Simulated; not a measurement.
# Ru2Rh: one candidate structure, part 2 of 3

Aim: relax Ru2Rh from this start, AlB2 type (P6/mmm, No. 191), and see where it ends.

DFT PBE, scalar-relativistic, plane waves, PAW. The steps go on from the part before.

## 3. Rough relaxation on the coarse mesh

Contents of input.yaml:

```yaml
crystal:
  lattice:
    - [3.3875721827, 0.0, 0.0]
    - [-1.6937860913, 2.9337235673, 0.0]
    - [0.0, 0.0, 3.6576776059]
  atoms:
    - { symbol: Ru, position: [0.3333333333, 0.6666666667, 0.5] }
    - { symbol: Ru, position: [0.6666666667, 0.3333333333, 0.5] }
    - { symbol: Rh, position: [0.0, 0.0, 0.0] }
basis:
  ecutwfc: 420
kpoints:
  mp_grid: { grid: [6, 6, 6] }
hamiltonian:
  xc: pbe
scf:
  occupations: { method: gaussian, width: 0.1 }
  lower_state_search: "off"
output:
  forces: true
  stress: true
  eigenvalues: true
relax:
  adjacent_minimum: "off"
  f_tol: 0.04
  max_steps: 70
  cell: { stress_tol: 0.4 }
```

Started as:

```
dft run input.yaml --threads 1 --pin off --max-ram 2560MiB --backend cpu --events-out ev --progress --plain --runs-dir out
```

The log of the run:

```text
Warning: RAYON_NUM_THREADS=1 ignored (pool sized by the plan → 1); use --threads N
Engine: dft, aarch64-unknown-linux-gnu
Pseudopotentials: kind: paw
Pseudopotential: Ru, paw, valence charge 16, recommended cutoff 420 eV (normal), Ru.paw
Pseudopotential: Rh, paw, valence charge 17, recommended cutoff 420 eV (normal), Rh.paw
Functional definition: PBE
  parameter kappa = 0.804
  parameter beta = 0.06672455060314922
  exchange = pbe_x(kappa = kappa, mu = beta*pi^2/3)
  correlation = pbe_c(beta = beta)
Crystal: 3 atoms, lattice volume = 36.351 Å³
Basis set: ecut = 420 eV, 721 PW (Γ), exchange–correlation on 48×48×50 points (8 copies of the dense FFT grid, shifted against one another)
Bands: 30, of which v1, the nominal top of the filled ones, is band 25 counted from 1 (24 counted from 0)
Symmetry: 24 space group operations
Space group: P6/mmm (ITA 191), of the structure as read, at distance tolerance 3.3e-5 Å
k-points: 28 of 216
Non-local potential: Ru, projectors of the file, l = 0: 3, l = 1: 2, l = 2: 2, l = 3: 1
Non-local potential: Rh, projectors of the file, l = 0: 3, l = 1: 2, l = 2: 2, l = 3: 1
PAW form: soft (Blöchl's): semilocal exchange-correlation on the pseudo side does not see the compensation charge
PAW one-centre angular grid: Ru, 590 points (default); XC on 64 Gauss nodes
PAW one-centre angular grid: Rh, 590 points (default); XC on 64 Gauss nodes
Initial density: superposition of atomic densities (neutral atoms: chi_scale 0, normalization atom), corrected by the library's trained network
Initial wavefunctions: pseudopotential atomic-orbital guess
Functional: x = pbe(κ = 0.804, μ = 0.2195149727645171), c = pbe(β = 0.06672455060314922)
SCF iter   1: F=—  HF=-18149.865866 eV  |F-HF|=—  |Δ(HF+E_count)|=         —  Δρ=1.62e-2  dr2=1.29e-1  ethr=1.77e-3  ⟨swp⟩=5.3  Hψ=3327  notcnv=0
preconditioner: auto → Kerker (q_TF=auto, 2.868 Å⁻¹)  [metal: Δε(μ)=0.055 eV  Ē_g=7.762 eV  σ=0.100 eV  W_gap=0.30  n_scr=20 (ndim 8)  ℏωp=30.8 eV  f_vac=0.000  D(μ)=4.24/eV (n_scr^D=58)]
SCF iter   2: F=—  HF=-18149.857959 eV  |F-HF|=—  |Δ(HF+E_count)|=   7.91e-3  Δρ=8.75e-3  dr2=3.81e-2  ethr=2.62e-4  ⟨swp⟩=1.0  Hψ=1064  notcnv=0
SCF iter   3: F=—  HF=-18149.847802 eV  |F-HF|=—  |Δ(HF+E_count)|=   1.02e-2  Δρ=1.54e-3  dr2=6.10e-4  ethr=7.78e-5  ⟨swp⟩=2.2  Hψ=1303  notcnv=0
SCF iter   4: F=—  HF=-18149.847689 eV  |F-HF|=—  |Δ(HF+E_count)|=   1.14e-4  Δρ=3.46e-4  dr2=4.26e-5  ethr=1.25e-6  ⟨swp⟩=2.2  Hψ=1449  notcnv=0
SCF iter   5: F=—  HF=-18149.847608 eV  |F-HF|=—  |Δ(HF+E_count)|=   8.02e-5  Δρ=9.43e-5  dr2=4.20e-6  ethr=8.69e-8  ⟨swp⟩=2.1  Hψ=1165  notcnv=0
SCF iter   6: F=—  HF=-18149.847608 eV  |F-HF|=—  |Δ(HF+E_count)|=   3.22e-7  Δρ=3.24e-5  dr2=4.94e-7  ethr=8.57e-9  ⟨swp⟩=1.3  Hψ=904  notcnv=0
SCF iter   7: F=-18149.847608 eV  HF=-18149.847608 eV  |F-HF|=3.95e-9  |Δ(HF+E_count)|=   8.71e-8  Δρ=7.03e-6  dr2=8.41e-9  ethr=2.04e-10  ⟨swp⟩=6.9  Hψ=3355  notcnv=0
SCF 1 converged in 7 iterations: F = -18149.847608 eV  dr2 = 8.41e-9
relax step   1: F+E_penalty+E_count = -18149.84760801 eV  Δ(F+E_penalty+E_count) = +0.000e0 eV  max|allowed force component| = 4.194e-16 eV/Å  Δτ_max = 0.0000 Å  P = +171.701 GPa  Ω = 36.351 Å³  (7 SCF iters, dr2 threshold 1.00e-7 eV, accepted)
Crystal: 3 atoms, lattice volume = 40.399 Å³
Basis set: ecut = 420 eV, 787 PW (Γ), exchange–correlation on 48×48×50 points (8 copies of the dense FFT grid, shifted against one another)
Initial density: handed on by an earlier stage of this run
Initial wavefunctions: those handed on with the density
iter 1 solved again at ethr=6.51e-4 eV; its pass at ethr=3.10e-3 eV (dr2=3.19e-1 eV) is discarded
SCF iter   1: F=—  HF=-18153.957669 eV  |F-HF|=—  |Δ(HF+E_count)|=         —  Δρ=2.45e-2  dr2=3.18e-1  ethr=6.51e-4  ⟨swp⟩=1.0  Hψ=4596  notcnv=0
preconditioner: auto → Kerker (q_TF=auto, 2.817 Å⁻¹)  [metal: Δε(μ)=0.050 eV  Ē_g=6.787 eV  σ=0.100 eV  W_gap=0.27  n_scr=20 (ndim 8)  ℏωp=29.2 eV  f_vac=0.000  D(μ)=4.79/eV (n_scr^D=70)]
SCF iter   2: F=—  HF=-18153.932739 eV  |F-HF|=—  |Δ(HF+E_count)|=   2.49e-2  Δρ=1.04e-2  dr2=6.47e-2  ethr=6.50e-4  ⟨swp⟩=2.0  Hψ=915  notcnv=0
SCF iter   3: F=—  HF=-18153.925650 eV  |F-HF|=—  |Δ(HF+E_count)|=   7.09e-3  Δρ=1.27e-3  dr2=1.11e-3  ethr=1.32e-4  ⟨swp⟩=1.1  Hψ=842  notcnv=0
SCF iter   4: F=—  HF=-18153.925436 eV  |F-HF|=—  |Δ(HF+E_count)|=   2.14e-4  Δρ=3.55e-4  dr2=7.38e-5  ethr=2.26e-6  ⟨swp⟩=2.5  Hψ=1371  notcnv=0
SCF iter   5: F=—  HF=-18153.925353 eV  |F-HF|=—  |Δ(HF+E_count)|=   8.26e-5  Δρ=1.23e-4  dr2=6.44e-6  ethr=1.51e-7  ⟨swp⟩=2.4  Hψ=1217  notcnv=0
SCF iter   6: F=—  HF=-18153.925353 eV  |F-HF|=—  |Δ(HF+E_count)|=   7.46e-7  Δρ=3.57e-5  dr2=5.07e-7  ethr=1.31e-8  ⟨swp⟩=2.2  Hψ=1166  notcnv=0
SCF iter   7: F=-18153.925353 eV  HF=-18153.925353 eV  |F-HF|=1.69e-8  |Δ(HF+E_count)|=   3.32e-8  Δρ=1.45e-5  dr2=4.20e-8  ethr=6.12e-10  ⟨swp⟩=4.9  Hψ=3260  notcnv=0
the search or the solves at the SCF's close seem to have found levels that the self-consistency loop had missed (the run counts 1). By its estimate they hold under 1e-12 electrons; where the run keeps them, the occupations were computed again with them
SCF 2 converged in 7 iterations: F = -18153.925353 eV  dr2 = 4.20e-8
relax step   2: F+E_penalty+E_count = -18153.92535269 eV  Δ(F+E_penalty+E_count) = -4.078e0 eV  max|allowed force component| = 2.220e-16 eV/Å  Δτ_max = 0.0000 Å  P = +90.188 GPa  Ω = 40.399 Å³  energy of the carried Pulay correction = -4.251e-3 eV  (7 SCF iters, dr2 threshold 3.00e-7 eV, accepted)
Crystal: 3 atoms, lattice volume = 43.889 Å³
Basis set: ecut = 420 eV, 889 PW (Γ), exchange–correlation on 48×48×50 points (8 copies of the dense FFT grid, shifted against one another)
iter 1 solved again at ethr=3.22e-4 eV; its pass at ethr=3.10e-3 eV (dr2=1.58e-1 eV) is discarded
SCF iter   1: F=—  HF=-18156.164975 eV  |F-HF|=—  |Δ(HF+E_count)|=         —  Δρ=1.65e-2  dr2=1.57e-1  ethr=3.22e-4  ⟨swp⟩=1.2  Hψ=4554  notcnv=0
preconditioner: auto → Kerker (q_TF=auto, 2.779 Å⁻¹)  [metal: Δε(μ)=0.038 eV  Ē_g=6.006 eV  σ=0.100 eV  W_gap=0.21  n_scr=20 (ndim 8)  ℏωp=28.0 eV  f_vac=0.000  D(μ)=4.95/eV (n_scr^D=70)]
SCF iter   2: F=—  HF=-18156.153499 eV  |F-HF|=—  |Δ(HF+E_count)|=   1.15e-2  Δρ=7.45e-3  dr2=3.41e-2  ethr=3.21e-4  ⟨swp⟩=1.0  Hψ=840  notcnv=0
SCF iter   3: F=—  HF=-18156.150130 eV  |F-HF|=—  |Δ(HF+E_count)|=   3.37e-3  Δρ=1.16e-3  dr2=7.04e-4  ethr=6.96e-5  ⟨swp⟩=1.1  Hψ=845  notcnv=0
SCF iter   4: F=—  HF=-18156.149965 eV  |F-HF|=—  |Δ(HF+E_count)|=   1.66e-4  Δρ=3.20e-4  dr2=7.49e-5  ethr=1.44e-6  ⟨swp⟩=2.3  Hψ=1395  notcnv=0
SCF iter   5: F=—  HF=-18156.149911 eV  |F-HF|=—  |Δ(HF+E_count)|=   5.40e-5  Δρ=9.80e-5  dr2=4.46e-6  ethr=1.53e-7  ⟨swp⟩=2.1  Hψ=1144  notcnv=0
SCF iter   6: F=—  HF=-18156.149910 eV  |F-HF|=—  |Δ(HF+E_count)|=   6.76e-7  Δρ=2.73e-5  dr2=3.44e-7  ethr=9.09e-9  ⟨swp⟩=2.1  Hψ=1242  notcnv=0
SCF iter   7: F=-18156.149910 eV  HF=-18156.149910 eV  |F-HF|=5.60e-10  |Δ(HF+E_count)|=   3.65e-8  Δρ=7.70e-6  dr2=1.44e-8  ethr=6.12e-10  ⟨swp⟩=4.5  Hψ=3048  notcnv=0
SCF 3 converged in 7 iterations: F = -18156.149910 eV  dr2 = 1.44e-8
relax step   3: F+E_penalty+E_count = -18156.14990985 eV  Δ(F+E_penalty+E_count) = -2.225e0 eV  max|allowed force component| = 5.058e-16 eV/Å  Δτ_max = 0.0000 Å  P = +41.565 GPa  Ω = 43.889 Å³  energy of the carried Pulay correction = -7.766e-3 eV  (7 SCF iters, dr2 threshold 3.00e-7 eV, accepted)
[... from here on, the SCF cycles and remarks between the steps are left out ...]
relax step   4: F+E_penalty+E_count = -18157.38573134 eV  Δ(F+E_penalty+E_count) = -1.236e0 eV  max|allowed force component| = 4.071e-16 eV/Å  Δτ_max = 0.0000 Å  P = +14.484 GPa  Ω = 45.442 Å³  energy of the carried Pulay correction = -9.751e-3 eV  (6 SCF iters, dr2 threshold 3.00e-7 eV, accepted)
relax step   5: F+E_penalty+E_count = -18157.94168922 eV  Δ(F+E_penalty+E_count) = -5.560e-1 eV  max|allowed force component| = 1.234e-16 eV/Å  Δτ_max = 0.0000 Å  P = +2.655 GPa  Ω = 45.418 Å³  energy of the carried Pulay correction = -1.027e-2 eV  (6 SCF iters, dr2 threshold 3.00e-7 eV, accepted)
relax step   6: F+E_penalty+E_count = -18158.34491648 eV  Δ(F+E_penalty+E_count) = -4.032e-1 eV  max|allowed force component| = 9.252e-17 eV/Å  Δτ_max = 0.0000 Å  P = -1.574 GPa  Ω = 44.382 Å³  energy of the carried Pulay correction = -9.840e-3 eV  (6 SCF iters, dr2 threshold 3.00e-7 eV, accepted)
relax step   7: F+E_penalty+E_count = -18158.66006703 eV  Δ(F+E_penalty+E_count) = -3.152e-1 eV  max|allowed force component| = 1.573e-16 eV/Å  Δτ_max = 0.0000 Å  P = -0.859 GPa  Ω = 42.847 Å³  energy of the carried Pulay correction = -8.897e-3 eV  (7 SCF iters, dr2 threshold 3.00e-7 eV, accepted)
relax step   8: F+E_penalty+E_count = -18158.79718387 eV  Δ(F+E_penalty+E_count) = -1.371e-1 eV  max|allowed force component| = 4.626e-17 eV/Å  Δτ_max = 0.0000 Å  P = -3.960 GPa  Ω = 42.119 Å³  energy of the carried Pulay correction = -8.576e-3 eV  (6 SCF iters, dr2 threshold 3.00e-7 eV, accepted)
relax step   9: F+E_penalty+E_count = -18158.82513474 eV  Δ(F+E_penalty+E_count) = -2.795e-2 eV  max|allowed force component| = 4.318e-17 eV/Å  Δτ_max = 0.0000 Å  P = -0.066 GPa  Ω = 40.994 Å³  energy of the carried Pulay correction = -7.766e-3 eV  (6 SCF iters, dr2 threshold 3.00e-7 eV, accepted)
relax step  10: F+E_penalty+E_count = -18158.82793806 eV  Δ(F+E_penalty+E_count) = -2.803e-3 eV  max|allowed force component| = 5.089e-17 eV/Å  Δτ_max = 0.0000 Å  P = -0.369 GPa  Ω = 41.231 Å³  energy of the carried Pulay correction = -7.914e-3 eV  (6 SCF iters, dr2 threshold 3.00e-7 eV, accepted)
relax step  11: F+E_penalty+E_count = -18158.82822624 eV  Δ(F+E_penalty+E_count) = -2.882e-4 eV  max|allowed force component| = 5.243e-17 eV/Å  Δτ_max = 0.0000 Å  P = -0.013 GPa  Ω = 41.154 Å³  energy of the carried Pulay correction = -7.856e-3 eV  (6 SCF iters, dr2 threshold 3.00e-7 eV, accepted)
relax step  12: F+E_penalty+E_count = -18159.25495733 eV  Δ(F+E_penalty+E_count) = -4.267e-1 eV  max|allowed force component| = 3.392e-17 eV/Å  Δτ_max = 0.0000 Å  P = +13.795 GPa  Ω = 41.154 Å³  stress off target by 2.03e1 GPa  SCF on the basis re-selected at this cell (its energy is not comparable with the rows above)  (7 SCF iters)
relax step  13: F+E_penalty+E_count = -18159.39219627 eV  Δ(F+E_penalty+E_count) = -1.372e-1 eV  max|allowed force component| = 4.934e-17 eV/Å  Δτ_max = 0.0000 Å  P = +4.112 GPa  Ω = 42.200 Å³  energy of the carried Pulay correction = -7.967e-4 eV  (6 SCF iters, dr2 threshold 3.00e-7 eV, accepted)
relax step  14: F+E_penalty+E_count = -18159.40422639 eV  Δ(F+E_penalty+E_count) = -1.203e-2 eV  max|allowed force component| = 5.551e-17 eV/Å  Δτ_max = 0.0000 Å  P = +0.575 GPa  Ω = 42.677 Å³  energy of the carried Pulay correction = -1.214e-3 eV  (6 SCF iters, dr2 threshold 3.00e-7 eV, accepted)
relax step  15: F+E_penalty+E_count = -18159.40429389 eV  Δ(F+E_penalty+E_count) = -6.751e-5 eV  max|allowed force component| = 1.588e-16 eV/Å  Δτ_max = 0.0000 Å  P = -0.182 GPa  Ω = 42.802 Å³  energy of the carried Pulay correction = -1.317e-3 eV  (6 SCF iters, dr2 threshold 3.00e-7 eV, accepted)
Basis set: ecut = 420 eV, 843 PW (Γ), exchange–correlation on 60×60×36 points (8 copies of the dense FFT grid, shifted against one another)
iter 1 solved again at ethr=4.65e-8 eV; its pass at ethr=3.10e-3 eV (dr2=2.28e-5 eV) is discarded
SCF iter   1: F=—  HF=-18159.405011 eV  |F-HF|=—  |Δ(HF+E_count)|=         —  Δρ=5.02e-4  dr2=3.39e-6  ethr=4.65e-8  ⟨swp⟩=3.0  Hψ=5378  notcnv=0
preconditioner: auto → none  [metal: Δε(μ)=0.036 eV  Ē_g=5.450 eV  σ=0.100 eV  W_gap=0.20  n_scr=8 (ndim 8)  ℏωp=28.4 eV  f_vac=0.000  D(μ)=4.03/eV (n_scr^D=56)]
SCF iter   2: F=—  HF=-18159.405129 eV  |F-HF|=—  |Δ(HF+E_count)|=   1.18e-4  Δρ=2.48e-4  dr2=7.36e-7  ethr=6.92e-9  ⟨swp⟩=1.0  Hψ=840  notcnv=0
SCF iter   3: F=—  HF=-18159.405179 eV  |F-HF|=—  |Δ(HF+E_count)|=   4.95e-5  Δρ=2.45e-5  dr2=1.93e-8  ethr=1.50e-9  ⟨swp⟩=1.0  Hψ=840  notcnv=0
iter 4 did not close the SCF: its close was put off for the readings that it lacked (scf_convergence_deferred on its scf_iter line)
SCF iter   4: F=-18159.405179 eV  HF=-18159.405179 eV  |F-HF|=2.04e-9  |Δ(HF+E_count)|=   4.41e-7  Δρ=2.21e-6  dr2=3.55e-10  ethr=3.94e-11  ⟨swp⟩=2.8  Hψ=1528  notcnv=0
iter 5 did not close the SCF: its close was put off for the readings that it lacked (scf_convergence_deferred on its scf_iter line)
SCF iter   5: F=-18159.405179 eV  HF=-18159.405179 eV  |F-HF|=1.82e-11  |Δ(HF+E_count)|=   2.03e-9  Δρ=3.15e-7  dr2=3.75e-11  ethr=1.00e-12  ⟨swp⟩=2.6  Hψ=1551  notcnv=0
SCF iter   6: F=-18159.405179 eV  HF=-18159.405179 eV  |F-HF|=3.64e-12  |Δ(HF+E_count)|=  3.64e-12  Δρ=6.08e-8  dr2=6.00e-13  ethr=1.00e-12  ⟨swp⟩=2.0  Hψ=2400  notcnv=0
SCF 16 converged in 6 iterations: F = -18159.405179 eV  dr2 = 6.00e-13
relax step  16: F+E_penalty+E_count = -18159.40517895 eV  Δ(F+E_penalty+E_count) = -8.851e-4 eV  max|allowed force component| = 1.588e-16 eV/Å  Δτ_max = 0.0000 Å  P = -0.241 GPa  Ω = 42.802 Å³  stress off target by 3.87e-1 GPa  SCF on the basis re-selected at this cell (its energy is not comparable with the rows above)  (6 SCF iters)
basis re-selected at this cell: Δ(F+E_penalty+E_count) = -8.851e-4 eV, ΔP = -0.059 GPa vs the last step (what re-selecting the basis moved, of the pressure what is left beyond the Pulay correction that the steps carried, after the strain that the cell walked since its last selection, with what the two solves' SCF thresholds leave and, on support functions, any second-order correction that the steps lacked; it is no measure of the basis error at this ecutwfc). The dense FFT grid was sized anew with the basis: this SCF ran on 30×30×18 points, the steps before it on 30×30×20, so part of this shift can come from that change (see relax.cell in the input reference). This SCF's stress stands 3.87e-1 GPa from its target on what of the cell is left free (relax.cell.stress_tol is 4.00e-1 GPa) and its largest allowed force component is 1.59e-16 eV/Å (relax.f_tol is 4.00e-2 eV/Å): within both
SCF converged after 6 iterations
Free energy (F): -18159.405179 eV
Harris-Foulkes:  -18159.405179 eV  (|F-HF|=3.64e-12)
Internal energy: -18159.385026 eV  (E = F + TS)
E sigma→0 (E₀):  -18159.395102 eV
Entropy (-TS):   -0.020153 eV (-6.718 meV/atom)
Fermi energy:    22.057676 eV
--- Per-component energies (eV) ---
  E_band       = -243.835488
  E_kinetic    = 1600.678971
  E_local      = -4260.161351  (includes V_loc(G=0)·N_el)
  E_nonlocal   = 1042.261880
  E_hartree    = 1422.093047
  E_xc         = -601.912222
  E_vxc        = -755.532994  (∫ρ·V_xc dr)
  E_paw        = -10508.935052  (= ΣΔE_a)
  E_vpaw       = -715.268673  (= ΣTr[D̂ρ^β])
  E_aug_tail   = 0.000572  (compensation charges beyond the density's cutoff)
  E_ewald      = -6853.410871
  E_smearing   = -0.020153  (= −TS)
  E_closure    = -0.000000  (closes the sum)
  Σ components = -18159.405179   (vs F -18159.405179, Δ=0.00e0)
--- Forces (eV/Å), atoms counted from 1 ---
  atom   1  Ru    -0.00000000    -0.00000000    -0.00000000
  atom   2  Ru     0.00000000     0.00000000     0.00000000
  atom   3  Rh     0.00000000     0.00000000     0.00000000
  max |Σ_I F_I| component: 9.25e-18 eV/Å
--- Stress (GPa, compression-positive) ---
       -0.168062       0.000000       0.000000
        0.000000      -0.168062       0.000000
        0.000000       0.000000      -0.387327
  P = ⅓ Tr σ = -0.2412 GPa (-2.412 kbar)
--- Band table (eV; the first three rows and the last of 28) ---
  k-point 0: bands = ["-56.6889", "-51.1137", "-50.8901", "-24.5714", "-24.5714", "-24.3902", "-21.4193", "-21.4193", "-20.7344", "-20.6467", "-20.6467", "-20.5687", "14.1992", "16.2461", "18.5862", "18.5862", "18.7754", "18.7754", "18.8026", "19.0546", "19.8431", "19.8431", "20.3759", "20.3759", "20.7503", "20.7503", "23.3605", "23.3605", "30.7195", "30.7195"]
  k-point 1: bands = ["-56.6791", "-51.0990", "-50.8761", "-24.5589", "-24.5589", "-24.4900", "-21.4025", "-21.4025", "-20.8811", "-20.7010", "-20.6375", "-20.6375", "14.9063", "16.9413", "17.8471", "17.8471", "18.1248", "18.1248", "19.7597", "19.7917", "19.7917", "19.8628", "20.5952", "20.5952", "21.2592", "21.2592", "23.0210", "23.0210", "31.1873", "31.3781"]
  k-point 2: bands = ["-56.6595", "-51.0694", "-50.8480", "-24.6864", "-24.5337", "-24.5337", "-21.3686", "-21.3686", "-21.1676", "-20.9602", "-20.6191", "-20.6191", "16.4752", "16.7204", "16.7204", "17.2110", "17.2110", "18.3022", "19.9173", "19.9173", "20.3966", "20.3966", "21.8295", "21.8295", "21.8811", "22.5156", "22.8556", "22.8556", "29.0999", "31.8259"]
  k-point 27: bands = ["-56.6496", "-50.9450", "-50.9450", "-24.7931", "-24.5271", "-24.5271", "-21.4313", "-21.1914", "-21.1914", "-20.9832", "-20.9832", "-20.5097", "15.9360", "17.4606", "17.4606", "17.4750", "18.1046", "18.1046", "19.1959", "19.1959", "19.6820", "19.6820", "21.2578", "22.3454", "23.8117", "23.8792", "23.8792", "24.6683", "27.6048", "27.6048"]
--- Relaxed structure (14 steps of the walk, 14 accepted, 2 SCFs on fresh bases) ---
  F+E_penalty+E_count = -18159.40517895 eV   max|allowed force component| = 1.588e-16 eV/Å   (the final SCF, on the basis selected at the relaxed cell)
  cell:  # Å, volume = 42.8019 Å³
    - [4.292246091816532, -3.65767767297133e-11, -2.6289788522948043e-31]
    - [-2.146123045876589, 3.717194154825879, 2.6308131534593108e-20]
    - [-4.63409891038488e-33, 3.280018084800523e-20, 2.682642855478659]
  atoms:
    - { symbol: Ru, position: [0.33333333333333326, 0.6666666666666666, 0.5] }
    - { symbol: Ru, position: [0.6666666666666666, 0.3333333333333333, 0.5] }
    - { symbol: Rh, position: [-3.170736375753298e-35, -1.6685525509189565e-34, -5.795634610449096e-70] }
```

It took 29 s on 1 thread of Arm Neoverse V2, shared host; peak memory 0.33 GiB.

Relaxation path:

```csv
step,E - E(step 1) (eV/cell),largest force component (eV/Å),pressure (GPa),volume (Å³)
1,0.0000,0.0000,171.70,36.35
2,-4.0777,0.0000,90.19,40.40
3,-6.3023,0.0000,41.56,43.89
4,-7.5381,0.0000,14.48,45.44
5,-8.0941,0.0000,2.66,45.42
6,-8.4973,0.0000,-1.57,44.38
7,-8.8125,0.0000,-0.86,42.85
8,-8.9496,0.0000,-3.96,42.12
9,-8.9775,0.0000,-0.07,40.99
10,-8.9803,0.0000,-0.37,41.23
11,-8.9806,0.0000,-0.01,41.15
12,-9.4073,0.0000,13.80,41.15
13,-9.5446,0.0000,4.11,42.20
14,-9.5566,0.0000,0.58,42.68
15,-9.5567,0.0000,-0.18,42.80
16,-9.5576,0.0000,-0.24,42.80
```

Step 1 is the start. Steps 12, 16 each repeat the geometry before them on a plane-wave basis chosen anew, so the energy can jump there without any move.

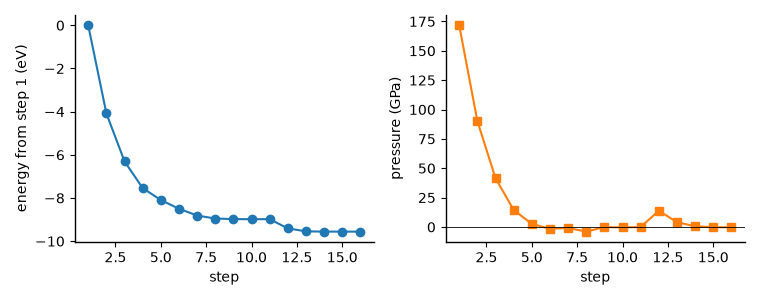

Energy and pressure along the relaxation.

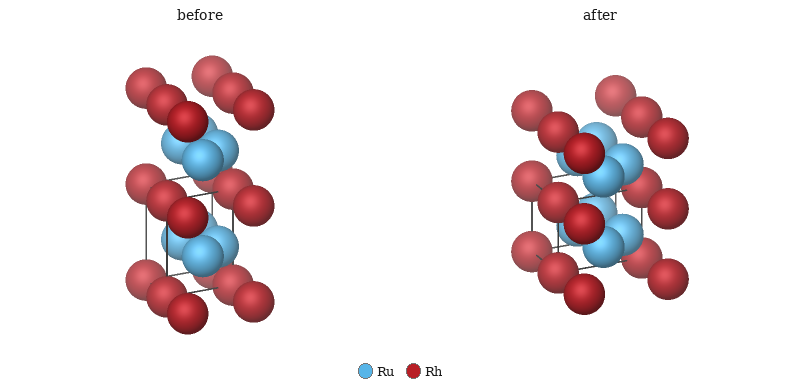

Before and after, at one scale.

|  | before | after | change |
| --- | --- | --- | --- |
| a (Å) | 3.388 | 4.292 | +26.7 % |
| b (Å) | 3.388 | 4.292 | +26.7 % |
| c (Å) | 3.658 | 2.683 | -26.7 % |
| volume (Å³/atom) | 12.12 | 14.27 | +17.7 % |
| shortest distance (Å) | 1.956 | 2.478 | +26.7 % |
| space group (0.01 Å) | P6/mmm | P6/mmm | same |

Forces and stress were held to the start's 24 operations: a distortion of lower symmetry was not tested.

(Continued in part 3 of 3.)
